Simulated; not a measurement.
# CaBe: a trial structure relaxed

Aim: relax a trial structure of CaBe and see where it ends, then test the end with a random kick.

Computed with an electronic-structure code (DFT PBE, scalar-relativistic, plane waves, PAW, unless a step's input says otherwise).

### 1 The starting structure

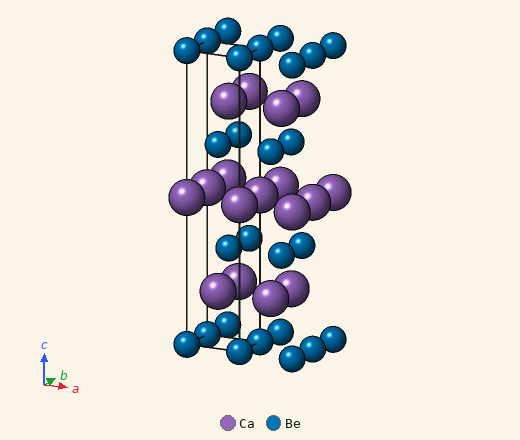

The starting structure, seen slightly off an axis (calcium purple, beryllium blue). 2×2×1 cells are drawn. Atoms on the faces are drawn again on the opposite ones. The cell drawn here is the conventional one.

Structure file:

```cif
data_structure
_symmetry_space_group_name_H-M 'R-3m:H'
_symmetry_Int_Tables_number 166
_cell_length_a 3.5751
_cell_length_b 3.5751
_cell_length_c 14.0478
_cell_angle_alpha 90.000
_cell_angle_beta 90.000
_cell_angle_gamma 120.000
_cell_volume 155.50
loop_
_atom_site_label
_atom_site_type_symbol
_atom_site_symmetry_multiplicity
_atom_site_Wyckoff_symbol
_atom_site_fract_x
_atom_site_fract_y
_atom_site_fract_z
_atom_site_occupancy
Ca1 Ca 3 b 0.66667 0.33333 0.83333 1
Be1 Be 3 a 0.00000 0.00000 0.00000 1
```

Recipe of the guess: close-packed layers stacked AB|C (R-3m, No. 166). Lengths come from tabulated atomic sizes and are only a guess.

### 2 A first look at the guess

input.yaml reads:

```yaml
crystal:
  lattice:
    - [1.78756133, 1.03204902, 4.68259036]
    - [-1.78756133, 1.03204902, 4.68259036]
    - [0.0, -2.06409803, 4.68259036]
  atoms:
    - { symbol: Ca, position: [0.5, 0.5, 0.5] }
    - { symbol: Be, position: [0.0, 0.0, 0.0] }
basis:
  ecutwfc: 420
kpoints:
  mp_grid: { grid: [6, 6, 6] }
hamiltonian:
  xc: pbe
scf:
  occupations: { method: gaussian, width: 0.1 }
  lower_state_search: "off"
output:
  forces: true
  stress: true
  eigenvalues: true
```

Run with:

```bash
$ dft run input.yaml --threads 1 --pin off --max-ram 2560MiB --backend cpu --events-out ev --progress --plain --runs-dir out
```

Output, shortened:

```text
Warning: RAYON_NUM_THREADS=1 ignored (pool sized by the plan → 1); use --threads N
[...]
Pseudopotentials: kind: paw
Pseudopotential: Ca, paw, valence charge 10, recommended cutoff 420 eV (normal), Ca.paw
Pseudopotential: Be, paw, valence charge 2, recommended cutoff 420 eV (normal), Be.paw
Functional definition: PBE
[...]
Crystal: 2 atoms, lattice volume = 51.832 Å³
Basis set: ecut = 420 eV, 993 PW (Γ), FFT grids on a1−a3, a2−a3, a3, exchange–correlation on 48×48×72 points (8 copies of the dense FFT grid, shifted against one another)
Bands: 10, of which v1, the nominal top of the filled ones, is band 6 counted from 1 (5 counted from 0)
Symmetry: 12 space group operations
[...]
SCF converged after 6 iterations
Free energy (F): -1908.040222 eV
[...]
E sigma→0 (E₀):  -1908.032139 eV
Entropy (-TS):   -0.016166 eV (-8.083 meV/atom)
Fermi energy:    4.541948 eV
[...]
--- Forces (eV/Å), atoms counted from 1 ---
  atom   1  Ca    -0.00000000     0.00000000     0.00000000
  atom   2  Be     0.00000000     0.00000000     0.00000000
[...]
--- Stress (GPa, compression-positive) ---
        0.842410       0.000000       0.000000
        0.000000       0.842410      -0.000000
        0.000000      -0.000000      -4.895314
  P = ⅓ Tr σ = -1.0702 GPa (-10.702 kbar)
--- Band table (eV; the first three rows and the last of 32) ---
  k-point 0: bands = ["-36.4239", "-17.4044", "-17.3312", "-17.3312", "-0.5669", "5.0914", "5.2280", "7.8576", "7.8576", "9.1213"]
[...]
```

Run time: 0.91 s. Hardware: 1 thread of Arm Neoverse V2, shared host; peak memory 0.28 GiB.

Read-out: pressure -1.1 GPa, largest force 0.00 eV/Å, gap on this mesh none (metal). The relaxation goes to the converged mesh at once.

### 3 Full relaxation

input.yaml: that of step 2 with these lines changed.

```diff
@@ -11,3 +11,3 @@
 kpoints:
-  mp_grid: { grid: [6, 6, 6] }
+  mp_grid: { grid: [18, 18, 18] }
 hamiltonian:
@@ -16,3 +16,2 @@
   occupations: { method: gaussian, width: 0.1 }
-  lower_state_search: "off"
 output:
@@ -21 +20,6 @@
   eigenvalues: true
+relax:
+  adjacent_minimum: "off"
+  f_tol: 0.01
+  max_steps: 80
+  cell: { stress_tol: 0.05 }
```

Run with:

```bash
$ dft run input.yaml --threads 1 --pin off --max-ram 2560MiB --backend cpu --events-out ev --progress --plain --runs-dir out
```

Output:

```text
Warning: RAYON_NUM_THREADS=1 ignored (pool sized by the plan → 1); use --threads N
basis.fft_grid_basis auto: the FFT boxes are laid along the combinations [[1, 0, -1], [0, 1, -1], [0, 0, 1]] of the cell's own vectors, 3.575, 3.575 and 5.117 Å long. The dense box has 24×24×36 points. Along the cell's own vectors, as sized, it would have 36×36×36, 2.25 times as many. Of the 12 symmetry operations that the crystal satisfies within crystal.symmetry.tolerance (time reversal apart; of a slab, those that keep its plane) the dense box along the cell's own vectors carries 12, and the one as laid loses 8 of those. basis.fft_grid_basis: typed keeps the cell's own vectors: state it where this run's energies or levels are differenced outside the engine with another run's, or held beside a run that keeps those vectors.
Engine: dft, aarch64-unknown-linux-gnu
[... 4 set-up lines as earlier in the session ...]
  parameter kappa = 0.804
  parameter beta = 0.06672455060314922
  exchange = pbe_x(kappa = kappa, mu = beta*pi^2/3)
  correlation = pbe_c(beta = beta)
Crystal: 2 atoms, lattice volume = 51.832 Å³
Basis set: ecut = 420 eV, 993 PW (Γ), FFT grids on a1−a3, a2−a3, a3, exchange–correlation on 48×48×72 points (8 copies of the dense FFT grid, shifted against one another)
Bands: 10, of which v1, the nominal top of the filled ones, is band 6 counted from 1 (5 counted from 0)
[... 1 set-up line as earlier in the session ...]
Space group: R-3m (ITA 166), of the structure as read, at distance tolerance 3.7e-5 Å
k-points: 580 of 5832
Non-local potential: Ca, projectors of the file, l = 0: 3, l = 1: 2, l = 2: 2
Non-local potential: Be, projectors of the file, l = 0: 2, l = 1: 2, l = 2: 1
PAW form: soft (Blöchl's): semilocal exchange-correlation on the pseudo side does not see the compensation charge
PAW one-centre angular grid: Ca, 110 points (default); XC on 64 Gauss nodes
PAW one-centre angular grid: Be, 110 points (default); XC on 64 Gauss nodes
Initial density: superposition of atomic densities (neutral atoms: chi_scale 0, normalization atom), corrected by the library's trained network
Initial wavefunctions: pseudopotential atomic-orbital guess
Functional: x = pbe(κ = 0.804, μ = 0.2195149727645171), c = pbe(β = 0.06672455060314922)
SCF iter   1: F=—  HF=-1908.077308 eV  |F-HF|=—  |Δ(HF+E_count)|=         —  Δρ=2.13e-3  dr2=7.67e-3  ethr=1.77e-3  ⟨swp⟩=6.1  Hψ=43944  notcnv=0
preconditioner: auto → none  [metal: Δε(μ)=0.005 eV  Ē_g=4.177 eV  σ=0.100 eV  W_gap=0.03  n_scr=8 (ndim 8)  ℏωp=10.3 eV  f_vac=0.000  D(μ)=1.95/eV (n_scr^D=14)  sad-step TF]
SCF iter   2: F=—  HF=-1908.076292 eV  |F-HF|=—  |Δ(HF+E_count)|=   1.02e-3  Δρ=1.26e-3  dr2=2.76e-3  ethr=6.39e-5  ⟨swp⟩=1.0  Hψ=10440  notcnv=0
SCF iter   3: F=—  HF=-1908.075758 eV  |F-HF|=—  |Δ(HF+E_count)|=   5.34e-4  Δρ=1.40e-4  dr2=1.34e-5  ethr=2.30e-5  ⟨swp⟩=2.0  Hψ=6861  notcnv=0
SCF iter   4: F=—  HF=-1908.075749 eV  |F-HF|=—  |Δ(HF+E_count)|=   8.50e-6  Δρ=4.58e-5  dr2=1.28e-6  ethr=1.12e-7  ⟨swp⟩=2.2  Hψ=8954  notcnv=0
iter 5 did not close the SCF: its close was put off for the readings that it lacked (scf_convergence_deferred on its scf_iter line)
SCF iter   5: F=-1908.075749 eV  HF=-1908.075749 eV  |F-HF|=1.08e-8  |Δ(HF+E_count)|=   5.54e-8  Δρ=1.08e-5  dr2=6.12e-8  ethr=1.07e-8  ⟨swp⟩=2.8  Hψ=9332  notcnv=0
SCF iter   6: F=-1908.075749 eV  HF=-1908.075749 eV  |F-HF|=4.97e-10  |Δ(HF+E_count)|=  9.43e-10  Δρ=2.34e-6  dr2=3.61e-9  ethr=5.10e-10  ⟨swp⟩=2.1  Hψ=18522  notcnv=0
the search or the solves at the SCF's close seem to have found levels that the self-consistency loop had missed (the run counts 1). By its estimate they hold under 1e-12 electrons; where the run keeps them, the occupations were computed again with them
SCF 1 converged in 6 iterations: F = -1908.075749 eV  dr2 = 3.61e-9
relax step   1: F+E_penalty+E_count = -1908.07574900 eV  Δ(F+E_penalty+E_count) = +0.000e0 eV  max|allowed force component| = 1.315e-30 eV/Å  Δτ_max = 0.0000 Å  P = -1.229 GPa  Ω = 51.832 Å³  (6 SCF iters, dr2 threshold 1.00e-7 eV, accepted)
Crystal: 2 atoms, lattice volume = 49.728 Å³
Basis set: ecut = 420 eV, 975 PW (Γ), FFT grids on a1−a3, a2−a3, a3, exchange–correlation on 48×48×72 points (8 copies of the dense FFT grid, shifted against one another)
Initial density: handed on by an earlier stage of this run
Initial wavefunctions: those handed on with the density
iter 1 solved again at ethr=1.13e-5 eV; its pass at ethr=3.10e-3 eV (dr2=1.36e-3 eV) is discarded
SCF iter   1: F=—  HF=-1908.121836 eV  |F-HF|=—  |Δ(HF+E_count)|=         —  Δρ=1.43e-3  dr2=1.44e-3  ethr=1.13e-5  ⟨swp⟩=2.1  Hψ=51608  notcnv=0
preconditioner: auto → none  [metal: Δε(μ)=0.002 eV  Ē_g=4.268 eV  σ=0.100 eV  W_gap=0.01  n_scr=8 (ndim 8)  ℏωp=10.5 eV  f_vac=0.000  D(μ)=2.18/eV (n_scr^D=20)]
SCF iter   2: F=—  HF=-1908.121630 eV  |F-HF|=—  |Δ(HF+E_count)|=   2.05e-4  Δρ=5.92e-4  dr2=1.80e-4  ethr=1.13e-5  ⟨swp⟩=2.0  Hψ=7005  notcnv=0
SCF iter   3: F=—  HF=-1908.121654 eV  |F-HF|=—  |Δ(HF+E_count)|=   2.38e-5  Δρ=3.22e-4  dr2=3.55e-5  ethr=1.50e-6  ⟨swp⟩=2.2  Hψ=7535  notcnv=0
SCF iter   4: F=—  HF=-1908.121670 eV  |F-HF|=—  |Δ(HF+E_count)|=   1.56e-5  Δρ=5.24e-5  dr2=1.19e-6  ethr=2.96e-7  ⟨swp⟩=2.4  Hψ=8156  notcnv=0
SCF iter   5: F=-1908.121670 eV  HF=-1908.121670 eV  |F-HF|=1.53e-8  |Δ(HF+E_count)|=   4.27e-7  Δρ=9.84e-6  dr2=3.93e-8  ethr=1.67e-9  ⟨swp⟩=5.2  Hψ=30722  notcnv=0
SCF 2 converged in 5 iterations: F = -1908.121670 eV  dr2 = 3.93e-8
relax step   2: F+E_penalty+E_count = -1908.12167016 eV  Δ(F+E_penalty+E_count) = -4.592e-2 eV  max|allowed force component| = 9.466e-30 eV/Å  Δτ_max = 0.0000 Å  P = +0.235 GPa  Ω = 49.728 Å³  energy of the carried Pulay correction = +1.330e-4 eV  (5 SCF iters, dr2 threshold 2.00e-7 eV, accepted)
Crystal: 2 atoms, lattice volume = 49.833 Å³
Basis set: ecut = 420 eV, 963 PW (Γ), FFT grids on a1−a3, a2−a3, a3, exchange–correlation on 48×48×72 points (8 copies of the dense FFT grid, shifted against one another)
iter 1 solved again at ethr=3.99e-5 eV; its pass at ethr=3.10e-3 eV (dr2=4.78e-3 eV) is discarded
SCF iter   1: F=—  HF=-1908.151962 eV  |F-HF|=—  |Δ(HF+E_count)|=         —  Δρ=2.46e-3  dr2=4.85e-3  ethr=3.99e-5  ⟨swp⟩=1.9  Hψ=50636  notcnv=0
preconditioner: auto → none  [metal: Δε(μ)=0.004 eV  Ē_g=4.327 eV  σ=0.100 eV  W_gap=0.02  n_scr=8 (ndim 8)  ℏωp=10.5 eV  f_vac=0.000  D(μ)=2.10/eV (n_scr^D=14)]
SCF iter   2: F=—  HF=-1908.151346 eV  |F-HF|=—  |Δ(HF+E_count)|=   6.15e-4  Δρ=9.67e-4  dr2=3.99e-4  ethr=3.99e-5  ⟨swp⟩=2.0  Hψ=6980  notcnv=0
SCF iter   3: F=—  HF=-1908.151481 eV  |F-HF|=—  |Δ(HF+E_count)|=   1.34e-4  Δρ=4.94e-4  dr2=8.63e-5  ethr=3.33e-6  ⟨swp⟩=2.1  Hψ=7218  notcnv=0
SCF iter   4: F=—  HF=-1908.151542 eV  |F-HF|=—  |Δ(HF+E_count)|=   6.14e-5  Δρ=4.97e-5  dr2=1.22e-6  ethr=7.19e-7  ⟨swp⟩=2.0  Hψ=6896  notcnv=0
SCF iter   5: F=-1908.151543 eV  HF=-1908.151543 eV  |F-HF|=1.30e-9  |Δ(HF+E_count)|=   4.38e-7  Δρ=3.37e-6  dr2=3.48e-9  ethr=1.67e-9  ⟨swp⟩=5.3  Hψ=30930  notcnv=0
SCF 3 converged in 5 iterations: F = -1908.151543 eV  dr2 = 3.48e-9
relax step   3: F+E_penalty+E_count = -1908.15154276 eV  Δ(F+E_penalty+E_count) = -2.987e-2 eV  max|allowed force component| = 4.970e-29 eV/Å  Δτ_max = 0.0000 Å  P = +0.701 GPa  Ω = 49.833 Å³  energy of the carried Pulay correction = +1.304e-4 eV  (5 SCF iters, dr2 threshold 2.00e-7 eV, accepted)
[... from here on, the SCF cycles and remarks between the steps are left out ...]
relax step   4: F+E_penalty+E_count = -1908.16912786 eV  Δ(F+E_penalty+E_count) = -1.759e-2 eV  max|allowed force component| = 3.944e-30 eV/Å  Δτ_max = 0.0000 Å  P = +0.176 GPa  Ω = 51.374 Å³  energy of the carried Pulay correction = +3.870e-5 eV  (5 SCF iters, dr2 threshold 2.00e-7 eV, accepted)
relax step   5: F+E_penalty+E_count = -1908.17519468 eV  Δ(F+E_penalty+E_count) = -6.067e-3 eV  max|allowed force component| = 6.758e-29 eV/Å  Δτ_max = 0.0000 Å  P = -0.021 GPa  Ω = 52.108 Å³  energy of the carried Pulay correction = -2.441e-6 eV  (5 SCF iters, dr2 threshold 2.00e-7 eV, accepted)
relax step   6: F+E_penalty+E_count = -1908.17702687 eV  Δ(F+E_penalty+E_count) = -1.832e-3 eV  max|allowed force component| = 6.666e-29 eV/Å  Δτ_max = 0.0000 Å  P = -0.010 GPa  Ω = 52.285 Å³  energy of the carried Pulay correction = -1.054e-5 eV  (5 SCF iters, dr2 threshold 8.60e-8 eV, accepted)
relax step   7: F+E_penalty+E_count = -1908.17724390 eV  Δ(F+E_penalty+E_count) = -2.170e-4 eV  max|allowed force component| = 4.224e-30 eV/Å  Δτ_max = 0.0000 Å  P = +0.010 GPa  Ω = 52.290 Å³  energy of the carried Pulay correction = -1.011e-5 eV  (5 SCF iters, dr2 threshold 1.00e-8 eV, accepted)
relax step   8: F+E_penalty+E_count = -1908.17736458 eV  Δ(F+E_penalty+E_count) = -1.207e-4 eV  max|allowed force component| = 1.689e-29 eV/Å  Δτ_max = 0.0000 Å  P = +0.000 GPa  Ω = 52.354 Å³  energy of the carried Pulay correction = -1.281e-5 eV  (7 SCF iters, accepted)
relax step   9: F+E_penalty+E_count = -1908.17928589 eV  Δ(F+E_penalty+E_count) = -1.921e-3 eV  max|allowed force component| = 4.174e-30 eV/Å  Δτ_max = 0.0000 Å  P = +0.053 GPa  Ω = 52.354 Å³  stress off target by 8.13e-2 GPa  SCF on the basis re-selected at this cell (its energy is not comparable with the rows above)  (5 SCF iters)
relax step  10: F+E_penalty+E_count = -1908.17986353 eV  Δ(F+E_penalty+E_count) = -5.776e-4 eV  max|allowed force component| = 4.339e-30 eV/Å  Δτ_max = 0.0000 Å  P = +0.027 GPa  Ω = 52.483 Å³  energy of the carried Pulay correction = -1.315e-5 eV  (5 SCF iters, dr2 threshold 1.65e-8 eV, accepted)
relax step  11: F+E_penalty+E_count = -1908.18001249 eV  Δ(F+E_penalty+E_count) = -1.490e-4 eV  max|allowed force component| = 4.224e-30 eV/Å  Δτ_max = 0.0000 Å  P = +0.002 GPa  Ω = 52.553 Å³  energy of the carried Pulay correction = -2.084e-5 eV  (7 SCF iters, accepted)
relax step  12: F+E_penalty+E_count = -1908.18001805 eV  Δ(F+E_penalty+E_count) = -5.555e-6 eV  max|allowed force component| = 6.574e-32 eV/Å  Δτ_max = 0.0000 Å  P = +0.004 GPa  Ω = 52.555 Å³  energy of the carried Pulay correction = -2.229e-5 eV  (6 SCF iters, accepted)
iter 1 solved again at ethr=1.05e-8 eV; its pass at ethr=3.10e-3 eV (dr2=1.26e-6 eV) is discarded
SCF iter   1: F=—  HF=-1908.180085 eV  |F-HF|=—  |Δ(HF+E_count)|=         —  Δρ=3.37e-5  dr2=6.01e-8  ethr=1.05e-8  ⟨swp⟩=3.4  Hψ=63676  notcnv=0
preconditioner: auto → Kerker (q_TF=auto, 2.133 Å⁻¹)  [metal: Δε(μ)=0.004 eV  Ē_g=4.336 eV  σ=0.100 eV  W_gap=0.02  n_scr=14 (ndim 8)  ℏωp=10.2 eV  f_vac=0.000  D(μ)=1.37/eV (n_scr^D=14)]
SCF iter   2: F=—  HF=-1908.180083 eV  |F-HF|=—  |Δ(HF+E_count)|=   2.21e-6  Δρ=1.77e-5  dr2=1.67e-8  ethr=5.00e-10  ⟨swp⟩=1.9  Hψ=7093  notcnv=0
SCF iter   3: F=—  HF=-1908.180083 eV  |F-HF|=—  |Δ(HF+E_count)|=   1.78e-7  Δρ=5.09e-7  dr2=8.51e-11  ethr=1.39e-10  ⟨swp⟩=3.0  Hψ=9465  notcnv=0
SCF iter   4: F=-1908.180083 eV  HF=-1908.180083 eV  |F-HF|=1.36e-12  |Δ(HF+E_count)|=  2.25e-11  Δρ=1.23e-7  dr2=8.72e-12  ethr=1.00e-12  ⟨swp⟩=5.5  Hψ=24733  notcnv=0
SCF 13 converged in 4 iterations: F = -1908.180083 eV  dr2 = 8.72e-12
relax step  13: F+E_penalty+E_count = -1908.18008279 eV  Δ(F+E_penalty+E_count) = -6.474e-5 eV  max|allowed force component| = 6.574e-32 eV/Å  Δτ_max = 0.0000 Å  P = +0.004 GPa  Ω = 52.555 Å³  stress off target by 4.80e-3 GPa  SCF on the basis re-selected at this cell (its energy is not comparable with the rows above)  (4 SCF iters)
basis re-selected at this cell: Δ(F+E_penalty+E_count) = -6.474e-5 eV, ΔP = +0.000 GPa vs the last step (what re-selecting the basis moved, of the pressure what is left beyond the Pulay correction that the steps carried, after the strain that the cell walked since its last selection, with what the two solves' SCF thresholds leave and, on support functions, any second-order correction that the steps lacked; it is no measure of the basis error at this ecutwfc). This SCF's stress stands 4.80e-3 GPa from its target on what of the cell is left free (relax.cell.stress_tol is 5.00e-2 GPa) and its largest allowed force component is 6.57e-32 eV/Å (relax.f_tol is 1.00e-2 eV/Å): within both
SCF converged after 4 iterations
Free energy (F): -1908.180083 eV
Harris-Foulkes:  -1908.180083 eV  (|F-HF|=1.36e-12)
Internal energy: -1908.173213 eV  (E = F + TS)
E sigma→0 (E₀):  -1908.176648 eV
Entropy (-TS):   -0.006870 eV (-3.435 meV/atom)
Fermi energy:    4.507806 eV
--- Per-component energies (eV) ---
  E_band       = -167.826660
  E_kinetic    = 291.396781
  E_local      = -859.730397  (includes V_loc(G=0)·N_el)
  E_nonlocal   = 69.601242
  E_hartree    = 292.165521
  E_xc         = -153.502680
  E_vxc        = -187.391134  (∫ρ·V_xc dr)
  E_paw        = -917.950624  (= ΣΔE_a)
  E_vpaw       = -66.034173  (= ΣTr[D̂ρ^β])
  E_aug_tail   = -0.000006  (compensation charges beyond the density's cutoff)
  E_ewald      = -630.153049
  E_smearing   = -0.006870  (= −TS)
  E_closure    = 0.000000  (closes the sum)
  Σ components = -1908.180083   (vs F -1908.180083, Δ=0.00e0)
--- Forces (eV/Å), atoms counted from 1 ---
  atom   1  Ca     0.00000000     0.00000000     0.00000000
  atom   2  Be    -0.00000000     0.00000000    -0.00000000
  max |Σ_I F_I| component: 1.31e-31 eV/Å
--- Stress (GPa, compression-positive) ---
        0.004800       0.000000       0.000000
        0.000000       0.004800      -0.000000
        0.000000      -0.000000       0.002783
  P = ⅓ Tr σ = 0.0041 GPa (0.041 kbar)
--- Band table (eV; the first three rows and the last of 580) ---
  k-point 0: bands = ["-36.5017", "-17.4833", "-17.4826", "-17.4826", "-0.6925", "7.3025", "7.3362", "7.3362", "7.9737", "8.0134"]
  k-point 1: bands = ["-36.5015", "-17.4850", "-17.4835", "-17.4829", "-0.6525", "7.0774", "7.2353", "7.2676", "7.6571", "7.6725"]
  k-point 2: bands = ["-36.5010", "-17.4916", "-17.4843", "-17.4838", "-0.5336", "6.5671", "6.9273", "6.9577", "7.6153", "7.6324"]
  k-point 579: bands = ["-36.4964", "-17.5573", "-17.4916", "-17.4916", "1.8898", "2.4556", "5.4504", "5.4504", "8.9131", "8.9131"]
--- Relaxed structure (11 steps of the walk, 11 accepted, 2 SCFs on fresh bases) ---
  F+E_penalty+E_count = -1908.18008279 eV   max|allowed force component| = 6.574e-32 eV/Å   (the final SCF, on the basis selected at the relaxed cell)
  cell:  # Å, volume = 52.5551 Å³
    - [2.098718508355671, 1.2116956969783645, 3.444420585612682]
    - [-2.098718508355671, 1.2116956969783645, 3.444420585612682]
    - [1.613979825894677e-33, -2.4233913902788276, 3.444420586906512]
  atoms:
    - { symbol: Ca, position: [0.5, 0.5, 0.5] }
    - { symbol: Be, position: [-2.8685370513170816e-35, 1.3208385952298967e-34, -1.0990809937770804e-35] }
```

Run time: 3 min. Hardware: 1 thread of Arm Neoverse V2, shared host; peak memory 0.6 GiB.

The steps of the relaxation:

| step | E - E(step 1) (eV/cell) | largest force component (eV/Å) | pressure (GPa) | volume (Å³) |
| --- | --- | --- | --- | --- |
| 1 | 0.0000 | 0.0000 | -1.23 | 51.83 |
| 2 | -0.0459 | 0.0000 | 0.23 | 49.73 |
| 3 | -0.0758 | 0.0000 | 0.70 | 49.83 |
| 4 | -0.0934 | 0.0000 | 0.18 | 51.37 |
| 5 | -0.0994 | 0.0000 | -0.02 | 52.11 |
| 6 | -0.1013 | 0.0000 | -0.01 | 52.29 |
| 7 | -0.1015 | 0.0000 | 0.01 | 52.29 |
| 8 | -0.1016 | 0.0000 | 0.00 | 52.35 |
| 9 | -0.1035 | 0.0000 | 0.05 | 52.35 |
| 10 | -0.1041 | 0.0000 | 0.03 | 52.48 |
| 11 | -0.1043 | 0.0000 | 0.00 | 52.55 |
| 12 | -0.1043 | 0.0000 | 0.00 | 52.56 |
| 13 | -0.1043 | 0.0000 | 0.00 | 52.56 |

Step 1 is the start. Steps 9, 13 each repeat the geometry before them on a plane-wave basis chosen anew, so the energy can jump there without any move.

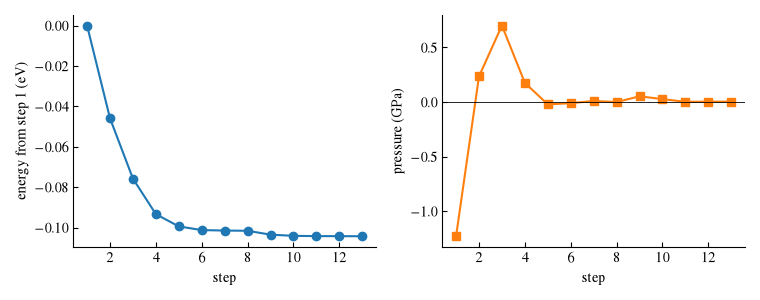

Energy and pressure along the relaxation.

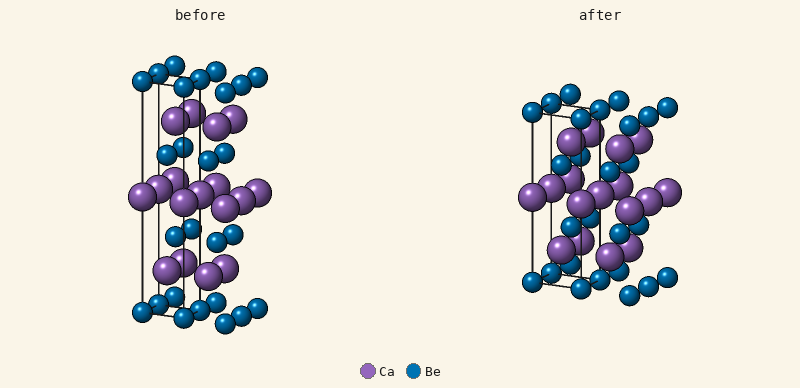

The structure before (left) and after (right) the relaxation, drawn at the same scale.

Lengths and angles in the start's conventional setting:

|  | before | after | change |
| --- | --- | --- | --- |
| a (Å) | 3.575 | 4.197 | +17.4 % |
| b (Å) | 3.575 | 4.197 | +17.4 % |
| c (Å) | 14.048 | 10.333 | -26.4 % |
| volume (Å³/atom) | 25.92 | 26.28 | +1.4 % |
| shortest distance (Å) | 3.121 | 2.973 | -4.7 % |
| space group (0.01 Å) | R-3m | R-3m | same |

The run keeps the 12 symmetry operations of the start, so it could not have lowered the symmetry.

### 4 A further run, with the input changed

input.yaml reads:

```yaml
crystal:
  lattice:
    - [2.0987185084, 1.211695697, 3.4444205856]
    - [-2.0987185084, 1.211695697, 3.4444205856]
    - [0.0, -2.4233913903, 3.4444205869]
  atoms:
    - { symbol: Ca, position: [0.5, 0.5, 0.5] }
    - { symbol: Be, position: [0.0, 0.0, 0.0] }
basis:
  ecutwfc: 420
kpoints:
  mp_grid: { grid: [18, 18, 18] }
hamiltonian:
  xc: pbe
scf:
  occupations: { method: gaussian, width: 0.1 }
  convergence: { dr2_threshold: 0.0001 }
  mixing: { algorithm: anderson, beta: 0.2, ndim: 4 }
output:
  forces: true
  eigenvalues: true
  stress: true
```

Run with:

```bash
$ dft run input.yaml --threads 1 --pin off --max-ram 2560MiB --backend cpu --events-out ev --progress --plain --runs-dir out
```

Output, shortened:

```text
Warning: scf.convergence.dr2_threshold = 1e-4 eV is looser than this run's default, which is 1e-7 eV or tighter. The error in the forces grows as the threshold's square root, so leave the key out unless less accurate forces are enough
Warning: output.stress: scf.convergence.dr2_threshold = 1e-4 eV is looser than the 2e-10 eV advised for a printed stress (1e-10 eV for each atom of the cell: 2). What an SCF threshold leaves in a stress goes as its square root, and in the free energy as the threshold itself, and one [...]
Warning: RAYON_NUM_THREADS=1 ignored (pool sized by the plan → 1); use --threads N
[...]
[... 1 set-up line as earlier in the session ...]
[...]
Free energy (F): -1908.180073 eV
[...]
E sigma→0 (E₀):  -1908.176635 eV
Entropy (-TS):   -0.006875 eV (-3.438 meV/atom)
Fermi energy:    4.507033 eV
[...]
--- Forces (eV/Å), atoms counted from 1 ---
  atom   1  Ca    -0.00000000    -0.00000000     0.00000000
  atom   2  Be    -0.00000000     0.00000000    -0.00000000
[...]
--- Stress (GPa, compression-positive) ---
        0.006553       0.000000       0.000000
        0.000000       0.006553      -0.000000
       -0.000000      -0.000000       0.004678
  P = ⅓ Tr σ = 0.0059 GPa (0.059 kbar)
--- Band table (eV; the first three rows and the last of 580) ---
  k-point 0: bands = ["-36.5110", "-17.4927", "-17.4919", "-17.4919", "-0.6924", "7.2985", "7.3322", "7.3322", "7.9748", "8.0144"]
[...]
```

Run time: 11 s. Hardware: 1 thread of Arm Neoverse V2, shared host; peak memory 0.54 GiB.

(Continued in part 2 of 4.)
